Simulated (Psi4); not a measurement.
# A workflow on SiH4O (SMILES O[SiH3])

Aim: a geometry optimisation (TPSS/6-31G**), then vibrational wavenumbers of SiH4O. The job is set up through an ASE script.

The calculation is run with Psi4 1.11.

## Step 1: The system as given

SiH4O: 6 atoms, total charge 0, spin state singlet. As SMILES, `O[SiH3]`. All atoms were displaced at random from a relaxed shape. The run starts from this shape.

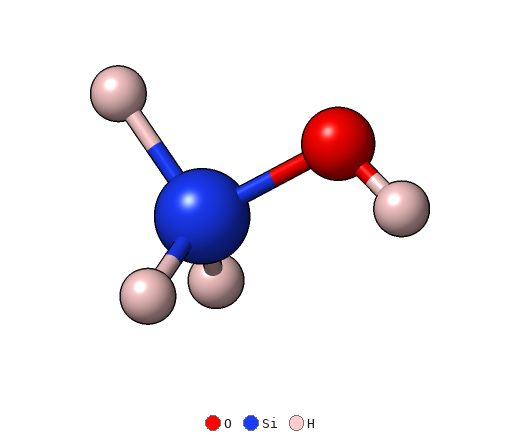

The structure, seen from a chosen angle (oxygen red, silicon blue, hydrogen pink).

## Step 2: A geometry optimisation at TPSS/6-31G(d,p) (density fitting, Cartesian functions) (run 1)

h4osi.sdf reads:

```

     RDKit          3D

  6  5  0  0  0  0  0  0  0  0999 V2000
    0.6613   -1.0736    0.3328 O   0  0  0  0  0  0  0  0  0  0  0  0
   -0.1337    0.3585   -0.1931 Si  0  0  0  0  0  4  0  0  0  0  0  0
    0.0469   -1.6263    0.8905 H   0  0  0  0  0  0  0  0  0  0  0  0
   -1.1530    0.1482   -1.1390 H   0  0  0  0  0  0  0  0  0  0  0  0
    1.0687    1.0545   -0.9683 H   0  0  0  0  0  0  0  0  0  0  0  0
   -0.5989    1.1279    0.9077 H   0  0  0  0  0  0  0  0  0  0  0  0
  2  1  1  0
  3  1  1  0
  4  2  1  0
  5  2  1  0
  6  2  1  0
M  END
$$$$
```

run.py reads:

```python
import numpy as np
from ase.calculators.psi4 import Psi4
from ase.io import read
from ase.optimize import LBFGS

mol = read('h4osi.sdf')
calc = Psi4(atoms=mol, method='tpss', basis='6-31G**', memory='1600MB', num_threads=1, charge=0, multiplicity=1, label='calc')
mol.calc = calc

opt = LBFGS(mol)
done = opt.run(fmax=0.02, steps=60)
print('converged:', done)
for s, p in zip(mol.symbols, mol.positions):
    print(f'{s:2s} {p[0]:12.6f} {p[1]:12.6f} {p[2]:12.6f}')
```

Started as:

```bash
$ python run.py
```

calc.dat:

```text
[...]
  Running in c1 symmetry.
[...]
  Nuclear repulsion =   64.054475469979607
[...]
  Multiplicity = 1
[...]
  Nalpha       = 13
  Nbeta        = 13
[...]
    Number of basis functions: 54
[...]
   @DF-RKS iter   1:  -366.98184420970887   -2.66677e-01   1.25449e-02 ADIIS/DIIS
[...]
   @DF-RKS iter  10:  -367.16195900201080   -1.13687e-12   5.93740e-09 DIIS
[...]
    Orbital Energies [Eh]
    ---------------------
    Doubly Occupied:
       1A    -65.703575     2A    -18.912882     3A     -5.128887
       4A     -3.505190     5A     -3.502769     6A     -3.502632
       7A     -0.931599     8A     -0.515183     9A     -0.427710
      10A     -0.335036    11A     -0.334379    12A     -0.291623
      13A     -0.259919
[...]
  @DF-RKS Final Energy:  -367.16195900201080
   => Energetics <=
    Nuclear Repulsion Energy =             64.0544754699796073
    One-Electron Energy =                -634.5437756142638364
    Two-Electron Energy =                 234.3829897498962396
    DFT Exchange-Correlation Energy =     -31.0556486076227998
    Empirical Dispersion Energy =           0.0000000000000000
    VV10 Nonlocal Energy =                  0.0000000000000000
    Total Energy =                       -367.1619590020108035
[...]
 Multipole Moments:
 ------------------------------------------------------------------------------------
     Multipole            Electronic (a.u.)      Nuclear  (a.u.)        Total (a.u.)
 ------------------------------------------------------------------------------------
 L = 1.  Multiply by 2.5417464519 to convert [e a0] to [Debye]
 Dipole X            :          0.7633130           -1.2375679           -0.4742549
 Dipole Y            :         -1.3886895            1.2345697           -0.1541198
 Dipole Z            :          0.4709793           -0.1860546            0.2849247
 Magnitude           :                                                    0.5743281
[...]
  -Total Gradient:
     Atom            X                  Y                   Z
    ------   -----------------  -----------------  -----------------
       1       -0.000171156985     0.000021180930    -0.000061653150
       2        0.000093679971    -0.000351331102    -0.000021560910
       3        0.000076734785     0.000105279512     0.000253448492
       4       -0.000241286021     0.000040489502    -0.000290352036
       5        0.000235267763     0.000270435207    -0.000112732095
       6        0.000017836919    -0.000107505659     0.000240155376
[...]
```

Standard output:

```text
Step     Time          Energy          fmax
LBFGS:    0 hh:mm:ss    -9990.694320        4.077295
LBFGS:    1 hh:mm:ss    -9990.945886        1.262336
LBFGS:    2 hh:mm:ss    -9990.974448        0.275593
LBFGS:    3 hh:mm:ss    -9990.976298        0.191797
LBFGS:    4 hh:mm:ss    -9990.978285        0.163706
LBFGS:    5 hh:mm:ss    -9990.982692        0.254083
LBFGS:    6 hh:mm:ss    -9990.984401        0.154487
LBFGS:    7 hh:mm:ss    -9990.985103        0.060169
LBFGS:    8 hh:mm:ss    -9990.985315        0.054576
LBFGS:    9 hh:mm:ss    -9990.985559        0.083077
LBFGS:   10 hh:mm:ss    -9990.985728        0.061298
LBFGS:   11 hh:mm:ss    -9990.985800        0.019524
converged: True
O      0.628060    -1.082506     0.327641
Si    -0.060012     0.343249    -0.214447
H      0.062925    -1.638731     0.886747
H     -1.188553     0.119830    -1.163659
H      1.027282     1.067837    -0.911406
H     -0.578721     1.180058     0.905553
```

Run time: 96 s. Hardware: 1 thread of Intel Xeon Platinum 8375C at 2.90GHz (Ice Lake), shared host; peak memory 0.88 GiB.

Steps, from the record of the run:

```
step  energy from the first frame kept (eV)  largest force (eV/Å)
   0                                 0.0000                4.0773
   1                                -0.2516                1.2623
   2                                -0.2801                0.2756
   3                                -0.2820                0.1918
   4                                -0.2840                0.1637
   5                                -0.2884                0.2541
   6                                -0.2901                0.1545
   7                                -0.2908                0.0602
   8                                -0.2910                0.0546
   9                                -0.2912                0.0831
  10                                -0.2914                0.0613
  11                                -0.2915                0.0195
```

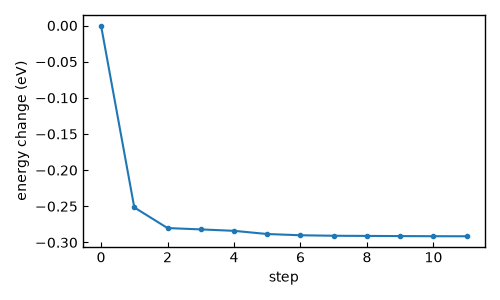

Energy along the run.

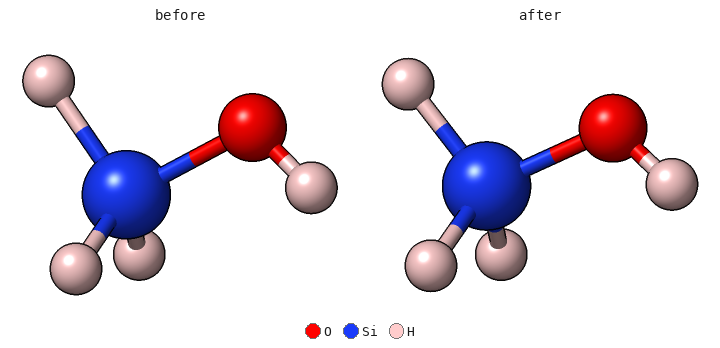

Before and after, at one scale.

After the run. Bond lengths: O1–Si2 1.673 Å, O1–H3 0.970 Å, Si2–H4 1.491 Å, Si2–H5 1.481 Å, Si2–H6 1.491 Å. Angles: O1–Si2–H4 112.9°, O1–Si2–H5 105.5°, O1–Si2–H6 112.2°, Si2–O1–H3 115.8°, H4–Si2–H5 109.2°, H4–Si2–H6 107.4°, H5–Si2–H6 109.5°.

## Step 3: The harmonic vibrations at TPSS/6-31G(d,p) (density fitting, Cartesian functions) (run 2)

h4osi.xyz reads:

```xyz
6
H4OSi
O      0.597045    -1.071169     0.341249
Si    -0.091027     0.354587    -0.200840
H      0.031910    -1.627394     0.900355
H     -1.219567     0.131167    -1.150051
H      0.996267     1.079175    -0.897799
H     -0.609736     1.191395     0.919160
```

h4osi_ase.py reads:

```python
import numpy as np
from ase.calculators.psi4 import Psi4
from ase.io import read
from ase.vibrations import Vibrations

mol = read('h4osi.xyz')
calc = Psi4(atoms=mol, method='tpss', basis='6-31G**', memory='1600MB', num_threads=1, charge=0, multiplicity=1, label='h4osi')
mol.calc = calc

vib = Vibrations(mol, delta=0.005)
vib.run()
vib.summary()
```

Started as:

```bash
$ python h4osi_ase.py
```

h4osi.dat:

```text
[...]
  Running in c1 symmetry.
[...]
  Nuclear repulsion =   64.040562947598019
[...]
  Multiplicity = 1
[...]
  Nalpha       = 13
  Nbeta        = 13
[...]
    Number of basis functions: 54
[...]
   @DF-RKS iter   1:  -366.98179431130370   -2.67427e-01   1.25473e-02 DIIS/ADIIS
[...]
   @DF-RKS iter  10:  -367.16195170925846   -1.08002e-12   6.01428e-09 DIIS
[...]
    Orbital Energies [Eh]
    ---------------------
    Doubly Occupied:
       1A    -65.703880     2A    -18.912856     3A     -5.129108
       4A     -3.505418     5A     -3.502995     6A     -3.502856
       7A     -0.931581     8A     -0.515120     9A     -0.427564
      10A     -0.335071    11A     -0.334358    12A     -0.291553
      13A     -0.259872
[...]
  @DF-RKS Final Energy:  -367.16195170925846
   => Energetics <=
    Nuclear Repulsion Energy =             64.0405629475980192
    One-Electron Energy =                -634.5148712628131307
    Two-Electron Energy =                 234.3670658950698567
    DFT Exchange-Correlation Energy =     -31.0547092891131946
    Empirical Dispersion Energy =           0.0000000000000000
    VV10 Nonlocal Energy =                  0.0000000000000000
    Total Energy =                       -367.1619517092584601
[...]
 Multipole Moments:
 ------------------------------------------------------------------------------------
     Multipole            Electronic (a.u.)      Nuclear  (a.u.)        Total (a.u.)
 ------------------------------------------------------------------------------------
 L = 1.  Multiply by 2.5417464519 to convert [e a0] to [Debye]
 Dipole X            :          0.7636530           -1.2375673           -0.4739143
 Dipole Y            :         -1.3891681            1.2345694           -0.1545987
 Dipole Z            :          0.4634231           -0.1817634            0.2816597
 Magnitude           :                                                    0.5725624
[...]
  -Total Gradient:
     Atom            X                  Y                   Z
    ------   -----------------  -----------------  -----------------
       1       -0.000192234272     0.000057294243     0.000020375174
       2        0.000446943647    -0.000910234136    -0.001100907645
       3        0.000076015288     0.000090742082     0.000251407774
       4       -0.000221506102    -0.000013824887    -0.000338915921
       5        0.000260841833     0.000240607053    -0.000136775623
       6       -0.000358865742     0.000514555032     0.001311694594
[...]
```

Standard output:

```text
---------------------
  #    meV     cm^-1
---------------------
  0    0.1i      1.0i
  1    0.1i      0.6i
  2    0.0       0.4
  3    1.1       8.7
  4    1.7      13.9
  5    6.1      48.9
  6   29.3     235.9
  7   85.2     687.5
  8   89.2     719.8
  9  102.8     829.3
 10  113.3     913.8
 11  117.2     945.7
 12  120.8     974.1
 13  127.3    1026.4
 14  274.9    2216.9
 15  275.7    2223.7
 16  282.8    2281.0
 17  469.5    3787.1
---------------------
Zero-point energy: 1.048 eV
```

Wall time 4.9 min (1 thread of Intel Xeon Platinum 8375C at 2.90GHz (Ice Lake), shared host); peak memory 1.3 GiB.

## Step 4: Outcome

```
                                    quantity          value
run 1, TPSS/6-31G**: total energy at the end  -367.16196 Eh
          run 1, TPSS/6-31G**: dipole moment         1.46 D
            run 1, TPSS/6-31G**: HOMO energy       -7.07 eV
            run 1, TPSS/6-31G**: LUMO energy       -0.30 eV
          run 1, TPSS/6-31G**: HOMO–LUMO gap        6.77 eV
```

The optimisation (run 1, TPSS/6-31G**) took 11 steps and changed the energy by -0.291 eV.
